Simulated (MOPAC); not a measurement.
## Frequency calculation of SnH₃F

- system: SnH₃F
- method: AM1, closed shell (MOPAC 23.2.5)

The geometry was optimised with AM1.

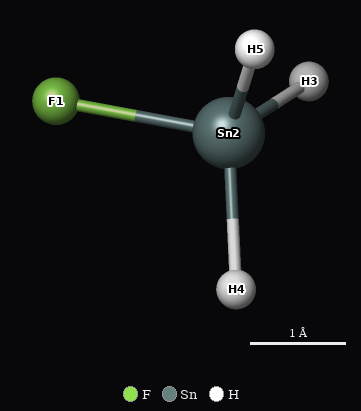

*The structure (ball-and-stick view, seen at a tilt; atoms are numbered from 1 in the order of the input). Sticks mark near contacts.*

Bond lengths as drawn: F–Sn 1.90 Å and H–Sn 1.66 Å.

## The input (mol.mop)
```
THERMO(298,398,100) FORCE CHARGE=0 AM1 AUX(PRECISION=6) THREADS=1
FH3Sn charge 0
[F][SnH3]
F     -1.263985 1     0.714746 1     1.000019 1
Sn     0.086909 1    -0.044340 1    -0.093310 1
H     -0.555509 1    -0.017657 1    -1.626550 1
H      0.307093 1    -1.573856 1     0.520235 1
H      1.396778 1     0.959731 1     0.108071 1
```

Run on 1 thread of Arm Neoverse N1, 98 GiB of memory available, shared host.

Launched with:
```bash
mopac mol.mop
```

## Log
```
MOPAC v23.2.5
AM1 CALCULATION RESULTS

 *  AM1        - The AM1 Hamiltonian to be used
 *
 *
 *
 *                 CHARGE ON SYSTEM = 0
 *
 *
 *
 *  FORCE      - FORCE CALCULATION SPECIFIED
 *  THREADS=1  - MULTI-THREADING NOT USED
 *  AUX        - OUTPUT AUXILIARY INFORMATION
 *  THERMO     - THERMODYNAMIC QUANTITIES TO BE CALCULATED
THERMO(298,398,100) FORCE CHARGE=0 AM1 AUX(PRECISION=6) THREADS=1
 FH3Sn charge 0
 [F][SnH3]
   ATOM   CHEMICAL          X               Y               Z
  NUMBER   SYMBOL      (ANGSTROMS)     (ANGSTROMS)     (ANGSTROMS)

     1       F         -1.26398500  *   0.71474600  *   1.00001900  *
     2      Sn          0.08690900  *  -0.04434000  *  -0.09331000  *
     3       H         -0.55550900  *  -0.01765700  *  -1.62655000  *
     4       H          0.30709300  *  -1.57385600  *   0.52023500  *
     5       H          1.39677800  *   0.95973100  *   0.10807100  *

          CARTESIAN COORDINATES

    NO.       ATOM           X           Y           Z

     1         F         -1.2640      0.7147      1.0000
     2        Sn          0.0869     -0.0443     -0.0933
     3         H         -0.5555     -0.0177     -1.6265
     4         H          0.3071     -1.5739      0.5202
     5         H          1.3968      0.9597      0.1081

           Empirical Formula: H3 F Sn  =     5 atoms

      MOLECULAR POINT GROUP   :   C3v

      RHF CALCULATION, NO. OF DOUBLY OCCUPIED LEVELS = 7

          HEAT OF FORMATION =     -41.229758 KCALS/MOLE

          CARTESIAN COORDINATE DERIVATIVES

   NUMBER  ATOM         X            Y            Z

     1       F      0.014311    -0.007798     0.004073
     2      Sn     -0.018061     0.018427    -0.009967
     3       H      0.005546    -0.007465    -0.003373
     4       H      0.000996     0.003041    -0.004884
     5       H     -0.002791    -0.006205     0.014151

 DIPOLE           X         Y         Z       TOTAL
 POINT-CHG.     3.824    -0.000     0.000     3.824
 HYBRID        -0.965     0.000    -0.000     0.965
 SUM            2.859     0.000     0.000     2.859

          GRADIENT NORM =   0.03776

          MOLECULAR WEIGHT =  140.71

          ROTATIONAL CONSTANTS IN CM(-1)

          A =    2.15105106   B =    0.26268709   C =    0.26268269

           PRINCIPAL MOMENTS OF INERTIA IN UNITS OF 10**(-40)*GRAM-CM**2

          A =       13.0135   B =      106.5631   C =      106.5649

          ORIENTATION OF MOLECULE IN FORCE CALCULATION

    NO.       ATOM         X         Y         Z

     1          F      -1.6493    0.0000    0.0000
     2         Sn       0.2471    0.0000    0.0000
     3          H       0.6628    1.6098    0.0000
     4          H       0.6625   -0.8048   -1.3943
     5          H       0.6622   -0.8050    1.3943

    FIRST DERIVATIVES WILL BE USED IN THE CALCULATION OF SECOND DERIVATIVES

          ESTIMATED TIME TO COMPLETE CALCULATION =        0.23 SECONDS

    FOR POINT-GROUP C3v  THERE ARE   6 UNIQUE SYMMETRY FUNCTIONS.

 STEP:   1 TIME =     0.01 SECS, INTEGRAL =      0.01 TIME LEFT: 172799.98
 STEP:   2 TIME =     0.00 SECS, INTEGRAL =      0.01 TIME LEFT: 172799.98
 STEP:   3 TIME =     0.00 SECS, INTEGRAL =      0.01 TIME LEFT: 172799.98
 STEP:   4 TIME =     0.01 SECS, INTEGRAL =      0.02 TIME LEFT: 172799.98
 STEP:   5 TIME =     0.00 SECS, INTEGRAL =      0.02 TIME LEFT: 172799.98
 STEP:   6 TIME =     0.01 SECS, INTEGRAL =      0.02 TIME LEFT: 172799.97
 STEP:   7 TIME =     0.00 SECS, INTEGRAL =      0.02 TIME LEFT: 172799.97
 STEP:   8 TIME =     0.00 SECS, INTEGRAL =      0.02 TIME LEFT: 172799.97
 STEP:   9 TIME =     0.01 SECS, INTEGRAL =      0.03 TIME LEFT: 172799.96
 STEP:  10                       INTEGRAL =      0.03 TIME LEFT: 172799.96
 STEP:  11                       INTEGRAL =      0.03 TIME LEFT: 172799.96
 STEP:  12                       INTEGRAL =      0.03 TIME LEFT: 172799.96
 STEP:  13                       INTEGRAL =      0.03 TIME LEFT: 172799.96
 STEP:  14                       INTEGRAL =      0.03 TIME LEFT: 172799.96
 STEP:  15                       INTEGRAL =      0.03 TIME LEFT: 172799.96

(To convert to Hartree/Bohr^2, multiply by (10^(-21) x N x a0^2)/(4.184 x 627.51) =  0.0642)

           FORCE MATRIX IN MILLIDYNES/ANGSTROM

                  F  1      Sn  2       H  3       H  4       H  5
 ------------------------------------------------------------------
     F    1   4.298446
    Sn    2   4.280634   7.730051
     H    3   0.132691   2.119397   2.036497
     H    4   0.132861   2.119385   0.122341   2.036497
     H    5   0.132773   2.119315   0.122336   0.122341   2.036497

          HEAT OF FORMATION =     -41.229758 KCALS/MOLE

          ZERO POINT ENERGY      13.485 KCAL/MOL

           NORMAL COORDINATE ANALYSIS (Total motion = 1 Angstrom)

   Root No.       1         2         3         4         5         6         7         8

                 1 E       1 E       1 A1      2 E       2 E       2 A1      3 A1      3 E

                 511.2     511.2     664.7     714.1     714.1     766.8    1839.7    1855.6

           1    0.0000   -0.0000    0.4192    0.0000   -0.0000    0.0119    0.0007    0.0000
           2   -0.0336    0.0114    0.0000   -0.0007    0.0033   -0.0000    0.0000   -0.0000
           3   -0.0118   -0.0326   -0.0000    0.0032    0.0007    0.0000   -0.0000    0.0002
           4   -0.0000    0.0000   -0.0627   -0.0000    0.0000   -0.0099   -0.0024   -0.0000
           5    0.0075   -0.0026   -0.0000    0.0013   -0.0064   -0.0000   -0.0000    0.0013
           6    0.0026    0.0073    0.0000   -0.0063   -0.0013   -0.0000    0.0000   -0.0065
           7    0.4543   -0.1541   -0.1710   -0.0144    0.0703    0.3126    0.0914   -0.0254
           8   -0.1076    0.0365    0.0240    0.0066   -0.0319   -0.0926    0.3194   -0.0992
           9   -0.0213   -0.0593    0.0000    0.4842    0.1035   -0.0000    0.0000    0.0074
          10   -0.3647   -0.3048   -0.1710   -0.0524   -0.0479    0.3126    0.0914   -0.0978
          11   -0.0797    0.0051   -0.0120   -0.2976    0.3152    0.0463   -0.1597    0.1865
          12   -0.0537   -0.0863   -0.0208    0.1443   -0.2071    0.0802   -0.2767    0.3331
          13   -0.0896    0.4589   -0.1710    0.0669   -0.0224    0.3126    0.0914    0.1232
          14   -0.0657    0.0442   -0.0120    0.1488    0.4106    0.0463   -0.1597   -0.2384
          15   -0.0134   -0.1000    0.0208    0.0509    0.2488   -0.0802    0.2766    0.4177

   Root No.       9

                 3 E

                1855.6

           1   -0.0000
           2    0.0002
           3    0.0000
           4    0.0000
           5   -0.0062
           6   -0.0012
           7    0.1232
           8    0.4811
           9    0.0014
          10   -0.0829
          11    0.1665
          12    0.2775
          13   -0.0404
          14    0.0848
          15   -0.1330

           MASS-WEIGHTED COORDINATE ANALYSIS (NORMAL COORDINATES)

   Root No.       1         2         3         4         5         6         7         8

                 1 E       1 E       1 A1      2 E       2 E       2 A1      3 A1      3 E

                 511.2     511.2     664.7     714.1     714.1     766.8    1839.7    1855.6

           1    0.0000   -0.0000    0.9257    0.0000   -0.0000    0.0896    0.0056    0.0000
           2   -0.2296    0.0801    0.0000   -0.0048    0.0228   -0.0000    0.0000   -0.0002
           3   -0.0801   -0.2296   -0.0000    0.0228    0.0048    0.0000   -0.0000    0.0013
           4   -0.0000    0.0000   -0.3463   -0.0000    0.0000   -0.1856   -0.0461   -0.0000
           5    0.1285   -0.0448   -0.0000    0.0232   -0.1105   -0.0000   -0.0000    0.0216
           6    0.0448    0.1285    0.0000   -0.1105   -0.0231   -0.0000    0.0000   -0.1087
           7    0.7144   -0.2493   -0.0870   -0.0234    0.1116    0.5417    0.1587   -0.0393
           8   -0.1692    0.0590    0.0122    0.0106   -0.0506   -0.1604    0.5545   -0.1535
           9   -0.0335   -0.0960    0.0000    0.7843    0.1643   -0.0000    0.0000    0.0115
          10   -0.5731   -0.4940   -0.0870   -0.0849   -0.0760    0.5417    0.1587   -0.1513
          11   -0.1254    0.0082   -0.0061   -0.4821    0.4999    0.0802   -0.2772    0.2888
          12   -0.0843   -0.1398   -0.0106    0.2338   -0.3285    0.1390   -0.4802    0.5156
          13   -0.1413    0.7433   -0.0870    0.1083   -0.0356    0.5417    0.1587    0.1906
          14   -0.1033    0.0716   -0.0061    0.2410    0.6513    0.0802   -0.2773   -0.3689
          15   -0.0210   -0.1620    0.0106    0.0824    0.3946   -0.1390    0.4802    0.6465

   Root No.       9

                 3 E

                1855.6

           1   -0.0000
           2    0.0013
           3    0.0003
           4    0.0000
           5   -0.1087
           6   -0.0216
           7    0.1974
           8    0.7709
           9    0.0022
          10   -0.1328
          11    0.2668
          12    0.4445
          13   -0.0647
          14    0.1358
          15   -0.2131

          DESCRIPTION OF VIBRATIONS

 VIBRATION          2    1E          ATOM PAIR     ENERGY CONTRIBUTION    RADIAL
 FREQUENCY           511.18         Sn2 -- H 5         +62.2% ( 90.5%)      2.0%
 TRANSITION DIPOLE   0.9345         Sn2 -- H 4         +28.5% ( 61.2%)      1.8%
 TRAVEL (Ang.)       0.5006         Sn2 -- H 3          +8.5% ( 33.5%)      1.2%
 REDUCED MASS        0.5264         F 1 -- Sn2          +0.8% ( 10.0%)      0.0%
 EFFECTIVE MASS      2.2783
 FORCE CONSTANT      0.0810

 VIBRATION          3    1A1         ATOM PAIR     ENERGY CONTRIBUTION    RADIAL
 FREQUENCY           664.67         F 1 -- Sn2         +94.1% ( 99.3%)    100.0%
 TRANSITION DIPOLE   0.8897         Sn2 -- H 3          +2.0% ( 14.3%)      8.7%
 TRAVEL (Ang.)       0.0805         Sn2 -- H 4          +2.0% ( 14.3%)      8.7%
 REDUCED MASS       15.6582         Sn2 -- H 5          +2.0% ( 14.3%)      8.7%
 EFFECTIVE MASS     27.0001
 FORCE CONSTANT      4.0757

 VIBRATION          5    2E          ATOM PAIR     ENERGY CONTRIBUTION    RADIAL
 FREQUENCY           714.11         Sn2 -- H 5         +58.8% ( 62.9%)      0.1%
 TRANSITION DIPOLE   1.8085         Sn2 -- H 4         +36.8% ( 49.8%)      0.7%
 TRAVEL (Ang.)       0.4369         Sn2 -- H 3          +4.3% ( 16.9%)     14.4%
 REDUCED MASS        0.4947         F 1 -- Sn2          +0.2% (  3.8%)      0.0%
 EFFECTIVE MASS      1.3988
 FORCE CONSTANT      0.1486

 VIBRATION          6    2A1         ATOM PAIR     ENERGY CONTRIBUTION    RADIAL
 FREQUENCY           766.80         Sn2 -- H 5         +32.4% ( 46.6%)      0.1%
 TRANSITION DIPOLE   2.1152         Sn2 -- H 4         +32.4% ( 46.6%)      0.1%
 TRAVEL (Ang.)       0.4420         Sn2 -- H 3         +32.4% ( 46.6%)      0.1%
 REDUCED MASS        0.4501         F 1 -- Sn2          +2.8% ( 13.6%)    100.0%
 EFFECTIVE MASS      2.5525
 FORCE CONSTANT      0.1559

 VIBRATION          7    3A1         ATOM PAIR     ENERGY CONTRIBUTION    RADIAL
 FREQUENCY          1839.74         Sn2 -- H 5         +33.3% ( 57.9%)     99.0%
 TRANSITION DIPOLE   0.3389         Sn2 -- H 4         +33.3% ( 57.9%)     99.0%
 TRAVEL (Ang.)       0.3307         Sn2 -- H 3         +33.3% ( 57.9%)     99.0%
 REDUCED MASS        0.3351
 EFFECTIVE MASS      1.0559
 FORCE CONSTANT      0.6682

 VIBRATION          9    3E          ATOM PAIR     ENERGY CONTRIBUTION    RADIAL
 FREQUENCY          1855.58         Sn2 -- H 3         +64.1% ( 80.0%)     99.8%
 TRANSITION DIPOLE   0.7488         Sn2 -- H 4         +29.0% ( 53.8%)     97.6%
 TRAVEL (Ang.)       0.2671         Sn2 -- H 5          +6.9% ( 26.2%)     86.5%
 REDUCED MASS        0.5094
 EFFECTIVE MASS      1.2706
 FORCE CONSTANT      1.0334

      SYMMETRY NUMBER FOR POINT-GROUP C3v =  3

          SYSTEM IS A GROUND STATE

 [F][SnH3]
 FH3Sn charge 0

          MOLECULE IS NOT LINEAR

          THERE ARE  9 GENUINE VIBRATIONS IN THIS SYSTEM
          THIS THERMODYNAMICS CALCULATION IS LIMITED TO
          MOLECULES WHICH HAVE NO INTERNAL ROTATIONS

                    CALCULATED THERMODYNAMIC PROPERTIES
                                          *
   TEMP. (K)   PARTITION FUNCTION   H.O.F.    ENTHALPY  HEAT CAPACITY ENTROPY
                                   KCAL/MOL   CAL/MOLE    CAL/K/MOL  CAL/K/MOL

 298.00  VIB.     0.1361D+01                   542.4064     5.7197     2.4330
         ROT.     0.4571D+04                   888.2803     2.9808    19.7280
         INT.     0.6222D+04                  1430.6867     8.7005    22.1610
         TRA.     0.1614D+28                  1480.4672     4.9680    40.7339
         TOT.                      -41.230    2911.1539    13.6685    62.8949

 298.00  VIB.     0.1361D+01                   542.4064     5.7197     2.4330
         ROT.     0.4571D+04                   888.2803     2.9808    19.7280
         INT.     0.6222D+04                  1430.6867     8.7005    22.1610
         TRA.     0.1614D+28                  1480.4672     4.9680    40.7339
         TOT.                      -41.230    2911.1539    13.6685    62.8949

 398.00  VIB.     0.1941D+01                  1236.0121     8.0327     4.4239
         ROT.     0.7055D+04                  1186.3609     2.9808    20.5905
         INT.     0.1370D+05                  2422.3731    11.0135    25.0144
         TRA.     0.2491D+28                  1977.2682     4.9680    42.1714
         TOT.                      -39.741    4399.6413    15.9815    67.1858

   *: NOTE: HEATS OF FORMATION ARE RELATIVE TO THE
            ELEMENTS IN THEIR STANDARD STATE AT 298K
              (=  Standard Enthalpy of Formation).

            Hvib:  Zero-point energy is not included.
                   frequencies of less than zero cm-1 are not included.
            Hrot = (3/2)RT
            Htra = (3/2)RT + pV = (5/2)RT

            Heat capacity is Cp, not Cv

           FORCE CONSTANT IN CARTESIAN COORDINATES (Millidynes/A)

    ATOM   CHEMICAL       X               Y               Z
   NUMBER   SYMBOL  FORCE CONSTANT  FORCE CONSTANT  FORCE CONSTANT

      1       F        4.291603        0.176419        0.176419
      2      Sn        5.624361        3.750873        3.750873
      3       H        0.330582        1.895982        0.196592
      4       H        0.330596        0.621453        1.471106
      5       H        0.330611        0.621404        1.471141

 *                    *
 * JOB ENDED NORMALLY *
 *                    *

 TOTAL JOB TIME:             0.05 SECONDS

 == MOPAC DONE ==
```

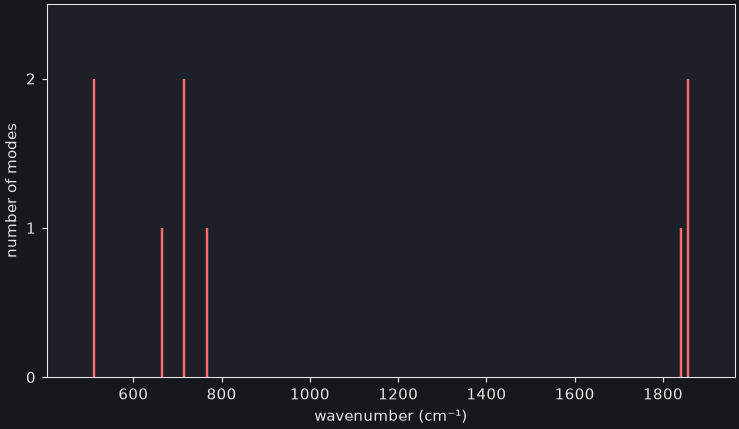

*Harmonic vibrational wavenumbers from the force constants; neighbouring modes closer than 6 cm⁻¹ are counted in one stick.*

9 modes from 511 to 1856 cm⁻¹, none imaginary.

## Results in brief

| quantity | value |
| --- | --- |
| outcome | converged |
| heat of formation | −41.23 kcal/mol |
| basis functions | 11 |
| zero-point energy | 0.021490 hartree |
| wavenumbers, lowest and highest | 511 and 1856 cm⁻¹ |
| peak memory | 0.072 GiB |

MOPAC's energies along a path are heats of formation.
